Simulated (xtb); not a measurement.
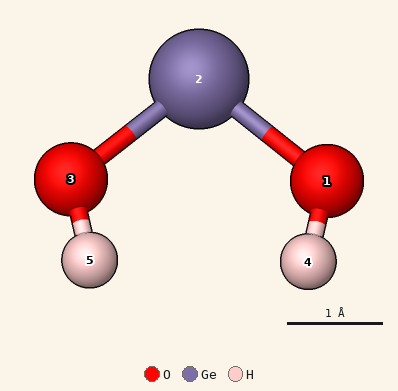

The structure (ball-and-stick view, seen at a tilt; atoms are numbered from 1 in the order of the input). Sticks mark near contacts. Bond lengths as drawn: Ge–O 1.79 Å and H–O 0.95 Å.

**GeH₂O₂: frequency calculation**

- system: GeH₂O₂
- method: GFN1-xTB (xtb 6.7.1)

The geometry was optimised with GFN1-xTB.

Input (struc.xyz)
```
5

O     -1.29316    -0.09033    -0.37176
Ge    -0.32530    -0.91940     0.87893
O      1.24179    -0.13169     0.54410
H     -0.86899     0.55156    -0.93732
H      1.29565     0.51625    -0.15525
```

File detailed.inp
```
$hess
   step=0.05
$end
```

Machine: 1 thread of Intel Xeon @ 2.50GHz (Skylake/Cascade Lake), 189 GiB of memory available, shared host.

Command:
```bash
xtb struc.xyz --input detailed.inp --hess --gfn 1 -P 1 > run.log
```

Log
```
* xtb version 6.7.1
   ID    Z sym.   atoms
    1    8 O      1, 3
    2   32 Ge     2
    3    1 H      4, 5

           -------------------------------------------------
          |                Calculation Setup                |
           -------------------------------------------------

          program call               : xtb struc.xyz --input detailed.inp --hess --gfn 1 -P 1
          coordinate file            : struc.xyz
          omp threads                :                     1

           -------------------------------------------------
          |                 G F N 1 - x T B                 |
           -------------------------------------------------

      * Hamiltonian:
        H0-scaling (s, p, d)           1.850000    2.250000    2.000000
        zeta-weighting                 0.000000
      * Dispersion:
        s8                             2.400000
        a1                             0.630000
        a2                             5.000000
        s9                             0.000000
      * Repulsion:
        kExp                           1.500000
        rExp                           1.000000
      * Coulomb:
        alpha                          2.000000
        third order                    atomic
        anisotropic                    false
      * Halogen bond correction:
        rad-scale                      1.300000
        damping                        0.440000

          ...................................................
          :                      SETUP                      :
          :.................................................:
          :  # basis functions                  22          :
          :  # atomic orbitals                  21          :
          :  # shells                           11          :
          :  # electrons                        18          :
          :  # halogen bonds                     0          :
          :  max. iterations                   250          :
          :  Hamiltonian                  GFN1-xTB          :
          :  restarted?                      false          :
          :  GBSA solvation                  false          :
          :  PC potential                    false          :
          :  electronic temp.          300.0000000     K    :
          :  accuracy                    1.0000000          :
          :  -> integral cutoff          0.2500000E+02      :
          :  -> integral neglect         0.1000000E-07      :
          :  -> SCF convergence          0.1000000E-05 Eh   :
          :  -> wf. convergence          0.2000000E-04 e    :
          :  Broyden damping             0.4000000          :
          :  net charge                          0          :
          :  unpaired electrons                  0          :
          ...................................................

 iter      E             dE          RMSdq      gap      omega  full diag
   1    -12.1784747 -0.121785E+02  0.523E+00    4.45       0.0  T
   2    -12.1983630 -0.198884E-01  0.326E+00    4.00       1.0  T
   3    -12.1737139  0.246491E-01  0.179E+00    3.81       1.0  T
   4    -12.2054500 -0.317361E-01  0.425E-01    3.78       1.0  T
   5    -12.2055028 -0.527889E-04  0.869E-02    3.83       1.0  T
   6    -12.2055537 -0.509126E-04  0.181E-02    3.83       2.5  T
   7    -12.2055558 -0.209913E-05  0.516E-03    3.83       8.7  T
   8    -12.2055560 -0.236880E-06  0.689E-04    3.83      64.9  T
   9    -12.2055561 -0.243261E-08  0.340E-04    3.83     131.6  T
  10    -12.2055561 -0.970685E-09  0.257E-07    3.83  100000.0  T
  11    -12.2055561  0.213163E-13  0.137E-07    3.83  100000.0  T

   *** convergence criteria satisfied after 11 iterations ***

         #    Occupation            Energy/Eh            Energy/eV
      -------------------------------------------------------------
         1        2.0000           -0.7271048             -19.7855
       ...           ...                  ...                  ...
         3        2.0000           -0.5978678             -16.2688
         4        2.0000           -0.5683280             -15.4650
         5        2.0000           -0.5334188             -14.5151
         6        2.0000           -0.4980334             -13.5522
         7        2.0000           -0.4799774             -13.0609
         8        2.0000           -0.4731293             -12.8745
         9        2.0000           -0.4090410             -11.1306 (HOMO)
        10                         -0.2682609              -7.2998 (LUMO)
        11                         -0.1373858              -3.7385
        12                         -0.1328431              -3.6148
        13                         -0.1169136              -3.1814
        14                         -0.0974976              -2.6530
       ...                                ...                  ...
        21                          0.4808657              13.0850
      -------------------------------------------------------------
                  HL-Gap            0.1407801 Eh            3.8308 eV
             Fermi-level           -0.3386509 Eh           -9.2152 eV

 SCC (total)                   0 d,  0 h,  0 min,  0.007 sec
 SCC setup                      ...        0 min,  0.000 sec (  1.846%)
 Dispersion                     ...        0 min,  0.000 sec (  0.840%)
 classical contributions        ...        0 min,  0.000 sec (  0.283%)
 integral evaluation            ...        0 min,  0.002 sec ( 20.814%)
 iterations                     ...        0 min,  0.003 sec ( 35.639%)
 molecular gradient             ...        0 min,  0.003 sec ( 36.769%)
 printout                       ...        0 min,  0.000 sec (  3.456%)

         :::::::::::::::::::::::::::::::::::::::::::::::::::::
         ::                     SUMMARY                     ::
         :::::::::::::::::::::::::::::::::::::::::::::::::::::
         :: total energy             -12.157856517187 Eh    ::
         :: gradient norm              0.000054821169 Eh/a0 ::
         :: HOMO-LUMO gap              3.830820368234 eV    ::
         ::.................................................::
         :: SCC energy               -12.205556051965 Eh    ::
         :: -> electrostatic           0.102078327367 Eh    ::
         :: repulsion energy           0.048662054812 Eh    ::
         :: dispersion energy         -0.000962520034 Eh    ::
         :: halogen bond corr.         0.000000000000 Eh    ::
         :: add. restraining           0.000000000000 Eh    ::
         :: total charge              -0.000000000000 e     ::
         :::::::::::::::::::::::::::::::::::::::::::::::::::::

           -------------------------------------------------
          |                Numerical Hessian                |
           -------------------------------------------------
step length          :   0.05000
SCC accuracy         :   0.30000
Hessian scale factor :   1.00000
frozen atoms in %    :   0.00000    0
RMS gradient         :   0.00005
estimated CPU  time      0.00 min

writing file <hessian>.

 projected vibrational frequencies (cm⁻¹)
eigval :       -0.00    -0.00    -0.00     0.00     0.00     0.00
eigval :      267.30   303.51   419.05   489.41   563.02   566.23
eigval :      707.50  3719.71  3722.23
           -------------------------------------------------
          |                Property Printout                |
           -------------------------------------------------

    * Orbital Energies and Occupations

         #    Occupation            Energy/Eh            Energy/eV
      -------------------------------------------------------------
         1        2.0000           -0.7271048             -19.7855
         2        2.0000           -0.7213260             -19.6283
         3        2.0000           -0.5978678             -16.2688
         4        2.0000           -0.5683280             -15.4650
         5        2.0000           -0.5334188             -14.5151
Molecule has the following symmetry elements: (C2) 2*(sigma)
It seems to be the C2v point group
         6        2.0000           -0.4980334             -13.5522
         7        2.0000           -0.4799774             -13.0609
         8        2.0000           -0.4731293             -12.8745
         9        2.0000           -0.4090410             -11.1306 (HOMO)
        10                         -0.2682609              -7.2998 (LUMO)
        11                         -0.1373858              -3.7385
        12                         -0.1328431              -3.6148
        13                         -0.1169136              -3.1814
        14                         -0.0974976              -2.6530
        15                         -0.0957727              -2.6061
        16                         -0.0639840              -1.7411
        17                         -0.0435951              -1.1863
        18                          0.1415154               3.8508
        19                          0.1801866               4.9031
        20                          0.4626309              12.5888
        21                          0.4808657              13.0850
      -------------------------------------------------------------
                  HL-Gap            0.1407801 Eh            3.8308 eV
             Fermi-level           -0.3386509 Eh           -9.2152 eV

  Mulliken/CM5 charges         n(s)   n(p)   n(d)
     1O    -0.60432 -0.80403   1.715  4.890  0.000
     2Ge    0.56014  0.60229   1.691  1.456  0.293
     3O    -0.60432 -0.80402   1.715  4.890  0.000
     4H     0.32425  0.50288   0.676  0.000  0.000
     5H     0.32425  0.50288   0.676  0.000  0.000

Wiberg/Mayer (AO) data.
largest (>0.10) Wiberg bond orders for each atom

 ---------------------------------------------------------------------------
     #   Z sym  total        # sym  WBO       # sym  WBO       # sym  WBO
 ---------------------------------------------------------------------------
     1   8 O    2.085 --     2 Ge   1.168     4 H    0.879
     2  32 Ge   2.377 --     1 O    1.168     3 O    1.168
     3   8 O    2.085 --     2 Ge   1.168     5 H    0.879
     4   1 H    0.906 --     1 O    0.879
     5   1 H    0.906 --     3 O    0.879
 ---------------------------------------------------------------------------

Topologies differ in total number of bonds
Writing topology from bond orders to xtbtopo.mol

 dipole moment from electron density (au)
     X       Y       Z
   0.2724   0.7350  -0.7208  total (Debye):    2.707

           -------------------------------------------------
          |               Frequency Printout                |
           -------------------------------------------------
 projected vibrational frequencies (cm⁻¹)
eigval :       -0.00    -0.00    -0.00     0.00     0.00     0.00
eigval :      267.30   303.51   419.05   489.41   563.02   566.23
eigval :      707.50  3719.71  3722.23
 reduced masses (amu)
   1: 17.92   2: 15.95   3: 30.40   4: 68.70   5: 58.69   6: 38.48   7: 20.57   8:  1.72
   9:  4.54  10: 26.27  11:  6.23  12: 20.33  13:  6.33  14:  1.90  15:  1.90
 IR intensities (km·mol⁻¹)
   1:  5.76   2:  0.93   3:  1.42   4:  1.74   5:  0.14   6:  1.66   7: 36.76   8:  0.23
   9:655.10  10:445.70  11:138.95  12:100.08  13:  9.15  14: 29.90  15: 16.83
 Raman intensities (Ä⁴*amu⁻¹)
   1:  0.00   2:  0.00   3:  0.00   4:  0.00   5:  0.00   6:  0.00   7:  0.00   8:  0.00
   9:  0.00  10:  0.00  11:  0.00  12:  0.00  13:  0.00  14:  0.00  15:  0.00
 output can be read by thermo (or use thermo option).
 writing <g98.out> molden fake output.
 recommended (thermochemical) frequency scaling factor: 1.0
           -------------------------------------------------
          |             Thermodynamic Functions             |
           -------------------------------------------------

c2v symmetry found (for desy threshold:  0.10E+00) used in thermo

          ...................................................
          :                      SETUP                      :
          :.................................................:
          :  # frequencies                           9      :
          :  # imaginary freq.                       0      :
          :  linear?                             false      :
          :  only rotor calc.                    false      :
          :  symmetry                              c2v      :
          :  rotational number                       2      :
          :  scaling factor                  1.0000000      :
          :  rotor cutoff                   50.0000000 cm⁻¹ :
          :  imag. cutoff                  -20.0000000 cm⁻¹ :
          :.................................................:

    mode    ω/cm⁻¹     T·S(HO)/kcal·mol⁻¹    T·S(FR)/kcal·mol⁻¹   T·S(vib)
   ------------------------------------------------------------------------
       1    267.30    -0.48110 ( 99.88%)    -0.55966 (  0.12%)    -0.48119
   ------------------------------------------------------------------------

   temp. (K)  partition function   enthalpy   heat capacity  entropy
                                   cal/mol     cal/K/mol   cal/K/mol   J/K/mol
 298.15  VIB   2.70                 1175.039      9.132      5.919
         ROT  0.178E+05              888.752      2.981     22.425
         INT  0.480E+05             2063.791     12.113     28.344
         TR   0.107E+28             1481.254      4.968     39.892
         TOT                        3545.0451    17.0809    68.2354   285.4971

       T/K    H(0)-H(T)+PV         H(T)/Eh          T*S/Eh         G(T)/Eh
   ------------------------------------------------------------------------
    298.15    0.564939E-02    0.301578E-01    0.324209E-01   -0.226306E-02
   ------------------------------------------------------------------------

         :::::::::::::::::::::::::::::::::::::::::::::::::::::
         ::                  THERMODYNAMIC                  ::
         :::::::::::::::::::::::::::::::::::::::::::::::::::::
         :: total free energy         -12.160119579237 Eh   ::
         ::.................................................::
         :: total energy              -12.157856517187 Eh   ::
         :: zero point energy           0.024508406480 Eh   ::
         :: G(RRHO) w/o ZPVE           -0.026771468530 Eh   ::
         :: G(RRHO) contrib.           -0.002263062050 Eh   ::
         :::::::::::::::::::::::::::::::::::::::::::::::::::::

           -------------------------------------------------
          | TOTAL ENERGY              -12.157856517187 Eh   |
          | TOTAL ENTHALPY            -12.127698721669 Eh   |
          | TOTAL FREE ENERGY         -12.160119579237 Eh   |
          | GRADIENT NORM               0.000054820524 Eh/α |
          | HOMO-LUMO GAP               3.830820376098 eV   |
           -------------------------------------------------

------------------------------------------------------------------------
------------------------------------------------------------------------
 total:
 *  cpu-time:     0 d,  0 h,  0 min,  0.199 sec
 * ratio c/w:     0.951 speedup
 SCF:
 *  cpu-time:     0 d,  0 h,  0 min,  0.007 sec
 * ratio c/w:     0.975 speedup
 analytical hessian:
 *  cpu-time:     0 d,  0 h,  0 min,  0.179 sec
 * ratio c/w:     0.963 speedup
```

File vibspectrum
```
$vibrational spectrum
#  mode     symmetry     wave number   IR intensity    selection rules
#                         cm**(-1)      (km*mol⁻¹)        IR
     1                      -0.00         0.00000          -
     2                      -0.00         0.00000          -
     3                      -0.00         0.00000          -
     4                       0.00         0.00000          -
     5                       0.00         0.00000          -
     6                       0.00         0.00000          -
     7        a            267.30        36.75793         YES
     8        a            303.51         0.22916         YES
     9        a            419.05       655.09785         YES
    10        a            489.41       445.70334         YES
    11        a            563.02       138.95328         YES
    12        a            566.23       100.08493         YES
    13        a            707.50         9.14869         YES
    14        a           3719.71        29.90265         YES
    15        a           3722.23        16.83309         YES
$end
```

Standard error
```
normal termination of xtb
```

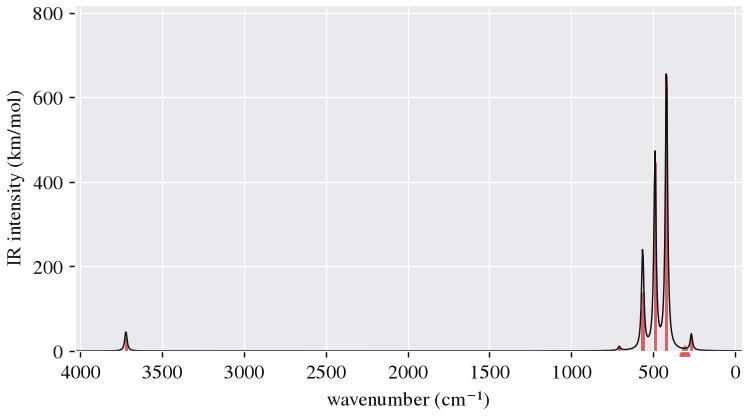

Harmonic infrared spectrum, unscaled: sticks (degenerate modes added up, dark ones marked on the axis) with a Lorentzian envelope of 16 cm⁻¹ full width, scaled to the tallest stick. 9 modes from 267 to 3722 cm⁻¹, none imaginary. The strongest line is at 419 cm⁻¹ (655 km/mol). All modes, in cm⁻¹ (km/mol): 267 (37), 304 (0.2), 419 (655), 489 (446), 563 (139), 566 (100), 708 (9.1), 3720 (30), 3722 (16.8).

Results in brief

| quantity | value |
| --- | --- |
| outcome | converged |
| electrons treated | 18 |
| total energy | −12.157857 hartree |
| dispersion energy | −0.000963 hartree |
| basis functions | 22 |
| HOMO | −11.13 eV |
| LUMO | −7.30 eV |
| zero-point energy | 0.024508 hartree |
| dipole moment | 2.71 D |
| wavenumbers, lowest and highest | 267 and 3722 cm⁻¹ |
| peak memory | 0.071 GiB |

Settings chosen away from the usual ones: method = gfn1-xtb; task = frequencies; x = {"hess_step": 0.05}; geo = {"prev": "A"}. These settings are looser than, or depart from, a standard set-up, so the numbers are not reference values for this system.
